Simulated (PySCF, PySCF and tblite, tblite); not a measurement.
# C₆H₆O₃: conformers and averaged spectra, part 2 of 2

PySCF and tblite. Atoms count from 0. The steps go on from the part before.

## Step 5: Couplings, conformer 1: B3LYP/6-31G*+pcJ-1

Job settings and geometry (Å):

```
{"job": {"xc": "B3LYP", "basis": {"default": "6-31G*", "H": "pcJ-1"}, "nuclei": ["H", "F", "P", "Si", "B"], "kind": "j"}, "charge": 0, "multiplicity": 1}
C      2.988777     0.379203     0.264543
O      1.582700     0.565738     0.304343
C      0.848372    -0.446219    -0.176710
O      1.315045    -1.466515    -0.622948
C     -0.586869    -0.170062    -0.098109
C     -1.645097    -0.957773    -0.486523
C     -2.807519    -0.220792    -0.189789
C     -2.373438     0.954637     0.354256
O     -1.042251     0.994087     0.413345
H      3.273009    -0.495606     0.853389
H      3.425872     1.281682     0.683496
H      3.323147     0.231514    -0.764578
H     -1.575440    -1.931644    -0.924495
H     -3.822263    -0.518416    -0.355041
H     -2.908458     1.808155     0.722909
```

What it wrote:

```text
coarse grid: 13496 points
cycle   1  E = -457.7783421140  dE =  1.871e+00  |g| = 1.010e+00  |ddm| = 4.006e+00
cycle   2  E = -457.2740276990  dE =  5.043e-01  |g| = 1.894e+00  |ddm| = 2.355e+00
cycle   3  E = -457.9522806549  dE = -6.783e-01  |g| = 3.538e-01  |ddm| = 1.785e+00
cycle   4  E = -457.9753484201  dE = -2.307e-02  |g| = 1.211e-01  |ddm| = 3.545e-01
cycle   5  E = -457.9778256653  dE = -2.477e-03  |g| = 3.192e-02  |ddm| = 9.532e-02
cycle   6  E = -457.9780278576  dE = -2.022e-04  |g| = 1.336e-02  |ddm| = 3.502e-02
cycle   7  E = -457.9780671755  dE = -3.932e-05  |g| = 4.127e-03  |ddm| = 1.456e-02
cycle   8  E = -457.9780709209  dE = -3.745e-06  |g| = 8.021e-04  |ddm| = 3.759e-03
final grid: 133104 points
cycle   9  E = -457.9018071744  dE = -3.181e-05  |g| = 6.514e-03  |ddm| = 2.290e-02
cycle  10  E = -457.9017988640  dE =  8.310e-06  |g| = 9.120e-03  |ddm| = 1.283e-02
cycle  11  E = -457.9018168368  dE = -1.797e-05  |g| = 2.118e-03  |ddm| = 8.368e-03
cycle  12  E = -457.9018176850  dE = -8.482e-07  |g| = 3.726e-04  |ddm| = 1.772e-03
cycle  13  E = -457.9018177068  dE = -2.180e-08  |g| = 1.618e-04  |ddm| = 3.926e-04
cycle  14  E = -457.9018177113  dE = -4.504e-09  |g| = 6.100e-05  |ddm| = 1.564e-04
cycle  15  E = -457.9018177121  dE = -7.637e-10  |g| = 1.709e-05  |ddm| = 5.815e-05
converged SCF energy = -457.9018177121

Indirect spin-spin couplings (Hz)
  i      j    bonds     total        FC       PSO       DSO        SD
  9 H   10 H    2    -10.877   -10.243     2.036    -2.671         -
  9 H   11 H    2    -13.080   -12.626     1.836    -2.290         -
  9 H   12 H    6     -0.321    -0.114     0.422    -0.628         -
  9 H   13 H    7     -0.272     0.005     0.535    -0.812         -
  9 H   14 H    7     -0.372    -0.099     0.570    -0.844         -
 10 H   11 H    2    -10.900   -10.266     2.035    -2.669         -
 10 H   12 H    6     -0.332     0.003     0.704    -1.039         -
 10 H   13 H    7     -0.283     0.001     0.562    -0.846         -
 10 H   14 H    7     -0.186    -0.002     0.392    -0.576         -
 11 H   12 H    6     -0.320    -0.114     0.422    -0.628         -
 11 H   13 H    7     -0.273     0.004     0.536    -0.813         -
 11 H   14 H    7     -0.372    -0.098     0.571    -0.845         -
 12 H   13 H    3      4.074     4.435     0.655    -1.016         -
 13 H   14 H    3      1.826     2.325     0.714    -1.213         -
```

It took 41 s on 1 thread of Arm Neoverse N1, shared host; peak memory 0.88 GiB.

Key values: HOMO -6.52 eV, LUMO -1.03 eV; dipole 1.89 D.

## Step 6: Couplings, conformer 2: B3LYP/6-31G*+pcJ-1

Job settings and geometry (Å):

```
{"job": {"xc": "B3LYP", "basis": {"default": "6-31G*", "H": "pcJ-1"}, "nuclei": ["H", "F", "P", "Si", "B"], "kind": "j"}, "charge": 0, "multiplicity": 1}
C      2.971069     0.087990     0.060848
O      1.588739     0.370804    -0.106339
C      0.758353    -0.666659     0.108808
O      1.131447    -1.767999     0.422352
C     -0.635731    -0.262232    -0.091647
C     -1.179200     0.950710    -0.445667
C     -2.572436     0.754810    -0.488269
C     -2.773158    -0.556152    -0.158615
O     -1.617210    -1.172265     0.080293
H      3.284870    -0.695732    -0.631829
H      3.169925    -0.246133     1.081310
H      3.496903     1.015944    -0.147443
H     -0.636538     1.851177    -0.644585
H     -3.321350     1.480858    -0.728621
H     -3.670098    -1.137132    -0.066589
```

What it wrote:

```text
coarse grid: 13496 points
cycle   1  E = -457.7762939143  dE =  1.871e+00  |g| = 1.013e+00  |ddm| = 4.017e+00
cycle   2  E = -457.2535604098  dE =  5.227e-01  |g| = 1.923e+00  |ddm| = 2.249e+00
cycle   3  E = -457.9508984281  dE = -6.973e-01  |g| = 3.571e-01  |ddm| = 1.693e+00
cycle   4  E = -457.9748150413  dE = -2.392e-02  |g| = 1.203e-01  |ddm| = 3.667e-01
cycle   5  E = -457.9774032156  dE = -2.588e-03  |g| = 2.826e-02  |ddm| = 9.815e-02
cycle   6  E = -457.9775750177  dE = -1.718e-04  |g| = 1.027e-02  |ddm| = 3.247e-02
cycle   7  E = -457.9775941220  dE = -1.910e-05  |g| = 4.259e-03  |ddm| = 1.078e-02
cycle   8  E = -457.9775979353  dE = -3.813e-06  |g| = 7.391e-04  |ddm| = 3.516e-03
final grid: 133104 points
cycle   9  E = -457.9010476558  dE = -3.351e-05  |g| = 7.068e-03  |ddm| = 2.687e-02
cycle  10  E = -457.9010358726  dE =  1.178e-05  |g| = 1.021e-02  |ddm| = 1.359e-02
cycle  11  E = -457.9010587278  dE = -2.286e-05  |g| = 2.319e-03  |ddm| = 9.225e-03
cycle  12  E = -457.9010598692  dE = -1.141e-06  |g| = 4.085e-04  |ddm| = 2.070e-03
cycle  13  E = -457.9010598961  dE = -2.691e-08  |g| = 1.627e-04  |ddm| = 4.127e-04
cycle  14  E = -457.9010599005  dE = -4.392e-09  |g| = 6.482e-05  |ddm| = 1.606e-04
cycle  15  E = -457.9010599013  dE = -8.222e-10  |g| = 1.795e-05  |ddm| = 5.939e-05
converged SCF energy = -457.9010599013

Indirect spin-spin couplings (Hz)
  i      j    bonds     total        FC       PSO       DSO        SD
  9 H   10 H    2    -12.914   -12.456     1.839    -2.297         -
  9 H   11 H    2    -10.929   -10.293     2.036    -2.673         -
  9 H   12 H    6     -0.334    -0.116     0.496    -0.714         -
  9 H   13 H    7     -0.238     0.032     0.542    -0.812         -
  9 H   14 H    7     -0.410    -0.137     0.543    -0.816         -
 10 H   11 H    2    -10.922   -10.285     2.037    -2.673         -
 10 H   12 H    6     -0.334    -0.116     0.496    -0.714         -
 10 H   13 H    7     -0.238     0.032     0.542    -0.812         -
 10 H   14 H    7     -0.410    -0.137     0.543    -0.816         -
 11 H   13 H    7     -0.205     0.000     0.429    -0.634         -
 11 H   14 H    7     -0.294     0.001     0.597    -0.893         -
 12 H   13 H    3      4.040     4.389     0.631    -0.979         -
 13 H   14 H    3      1.811     2.310     0.716    -1.215         -
```

Run time: 41 s. Hardware: 1 thread of Arm Neoverse N1, shared host; peak memory 0.88 GiB.

This run: HOMO -6.54 eV, LUMO -1.03 eV; dipole 2.66 D.

## Step 7: Boltzmann average: properties at CAM-B3LYP/pcSseg-1 in chloroform

Job settings and geometry (Å):

```
{"job": {"study": "conf", "smiles": "COC(=O)c1ccco1", "search": {"seed": 2124, "n_embed": 90, "ff_keep": 18, "window": 3.0, "nmax": 10, "temps": [180, 230, 298.15, 330, 400], "t_ref": 298.15, "order": 0.002}, "level": {"nmr": {"xc": "CAM-B3LYP", "basis": "pcSseg-1", "solvent": "chloroform"}, "j": {"xc": "B3LYP", "basis": {"default": "6-31G*", "H": "pcJ-1"}, "nuclei": ["H", "F", "P", "Si", "B"]}}, "kind": "conf"}, "charge": 0, "multiplicity": 1}
C      2.988777     0.379203     0.264543
O      1.582700     0.565738     0.304343
C      0.848372    -0.446219    -0.176710
O      1.315045    -1.466515    -0.622948
C     -0.586869    -0.170062    -0.098109
C     -1.645097    -0.957773    -0.486523
C     -2.807519    -0.220792    -0.189789
C     -2.373438     0.954637     0.354256
O     -1.042251     0.994087     0.413345
H      3.273009    -0.495606     0.853389
H      3.425872     1.281682     0.683496
H      3.323147     0.231514    -0.764578
H     -1.575440    -1.931644    -0.924495
H     -3.822263    -0.518416    -0.355041
H     -2.908458     1.808155     0.722909
```

What it wrote:

```text
conformer  sym    E(xTB)   E(DFT)   G(298.15 K)  weight  dipole/D
    1     Cs      0.000    0.000    0.000   0.5456    2.246
    2     Cs      0.774    0.104    0.108   0.4544    3.374

mean shielding (ppm) by class
class atoms           180 K      230 K   298.15 K      330 K      400 K
  0 C  0            130.516    130.511    130.507    130.505    130.503
  1 O  1            159.445    159.506    159.558    159.576    159.605
  2 C  2             13.932     13.935     13.938     13.939     13.941
  3 O  3            -52.012     -52.12    -52.213    -52.244    -52.296
  4 C  4             30.425     30.437     30.447     30.451     30.457
  5 C  5             52.403     52.406     52.409      52.41     52.411
  6 C  6             63.299     63.304     63.309      63.31     63.313
  7 C  7             27.508     27.497     27.489     27.486     27.481
  8 O  8             33.303      33.29     33.279     33.276      33.27
  9 H  9,10,11       27.569     27.569     27.569     27.569     27.569
 10 H  12            23.975     23.978      23.98     23.981     23.982
 11 H  13            24.787     24.787     24.788     24.788     24.789
 12 H  14            23.918     23.916     23.915     23.915     23.914
```

The search (ETKDG and KDG, MMFF94s, GFN2-xTB) embedded 90 structures, kept 2 distinct ones after the force field and 2 after xTB; 2 were carried on (window 3.0 kcal/mol at the search's own energies). Energies: CAM-B3LYP/pcSseg-1 in chloroform with D3(BJ).

Conformer by conformer (298 K):

```tsv
no.	group	mirror pair	ΔE xTB	ΔE DFT	ΔG	weight (%)	μ (D)	C0–O1–C2–O3 (°)	O1–C2–C4–O8 (°)	A, B, C (GHz)
1	Cs	no	0.00	0.00	0.00	54.6	2.25	0	0	4.59, 1.10, 0.89
2	Cs	no	0.77	0.10	0.11	45.4	3.37	0	-180	4.69, 1.08, 0.88
```

Energies in kcal/mol. ΔG holds xTB vibrations and rotation, symmetry numbers and mirror pairs.

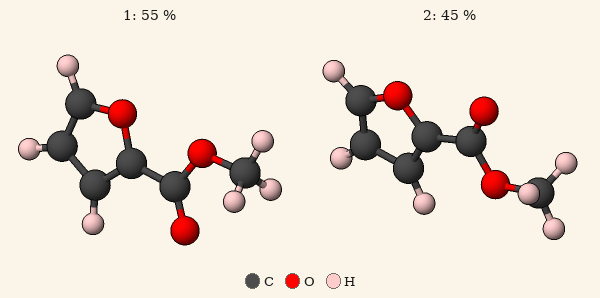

The conformers with their weights.

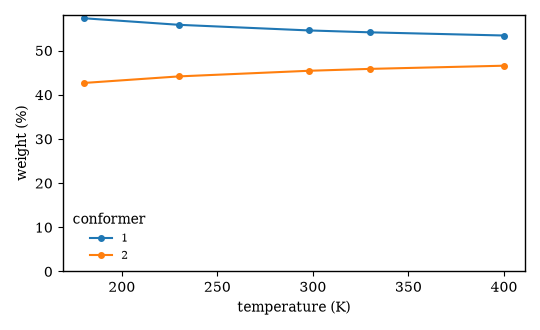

Weights against temperature.

Other ways of weighting, at the same temperature:

```tsv
scheme	1	2	mean μ (D)
DFT free energy	55	45	2.76
DFT energy, symmetry counted	54	46	2.76
DFT energy alone	54	46	2.76
xTB energy, symmetry counted	79	21	2.49
xTB free energy	79	21	2.48
lowest conformer only	100	0	2.25
equal weights	50	50	2.81
conformers found from three starts alone	100	0	2.25
```

Shifts against references run at the same level (1H TMS 31.76, 13C TMS 185.7 ppm of shielding), by class of atoms, at 298 K:

```tsv
atoms	environment	no. 1	no. 2	average
C2	ester carbonyl carbon	171.9	171.7	171.8
C7	aromatic CH next to the ring oxygen	157.9	158.6	158.2
C4	substituted aromatic carbon next to the ring oxygen	155.7	154.8	155.3
C5	aromatic CH	133.4	133.2	133.3
C6	aromatic CH	122.6	122.2	122.4
C0	methyl carbon bonded to O	55.1	55.4	55.2
H14	hydrogen on an aromatic CH next to the ring oxygen	7.80	7.91	7.85
H12	hydrogen on an aromatic CH	7.86	7.69	7.78
H13	hydrogen on an aromatic CH	7.00	6.95	6.97
H9, H10, H11	hydrogen on a methyl carbon bonded to O	4.20	4.19	4.19
O3	ester carbonyl oxygen	-48.9 (σ)	-56.2 (σ)	-52.2 (σ)
O8	aromatic ring oxygen	33.7 (σ)	32.8 (σ)	33.3 (σ)
O1	ester alkoxy oxygen	157.7 (σ)	161.8 (σ)	159.6 (σ)
```

Couplings (Hz, B3LYP/6-31G*+pcJ-1; one pair named for each class), from conformers that hold 100 % of the weight:

```tsv
pair	bonds	no. 1	no. 2	average
H9–H10	2	-11.6	-11.6	-11.6
H12–H13	3	4.1	4.0	4.1
H13–H14	3	1.8	1.8	1.8
```

Effective distances for nuclear Overhauser effects, ⟨r⁻⁶⟩^(−1/6) over all pairs of two classes (Å): H12···H13 2.71; H13···H14 2.72.

## Step 8: Outcome

The summary covers parts 1 to 2.

| quantity | value |
| --- | --- |
| conformers | 2; the first in weight is no. 1 (Cs), 55 % at 298 K |
| root-mean-square dipole | 2.81 D |
| averaged 13C shifts (CAM-B3LYP/pcSseg-1 in chloroform) | 171.8, 158.2, 155.3, 133.3, 122.4, 55.2 ppm |
| averaged 1H shifts (CAM-B3LYP/pcSseg-1 in chloroform) | 7.85, 7.78, 6.97, 4.19 ppm |

What this shows: Conformer 1 leads with 55 % at 298 K, and its share goes from 57 % at 180 K to 53 % at 400 K. Among conformers over 5 %, H12 differs by 0.16 ppm, while the average moves by 0.01 ppm from 180 to 400 K.
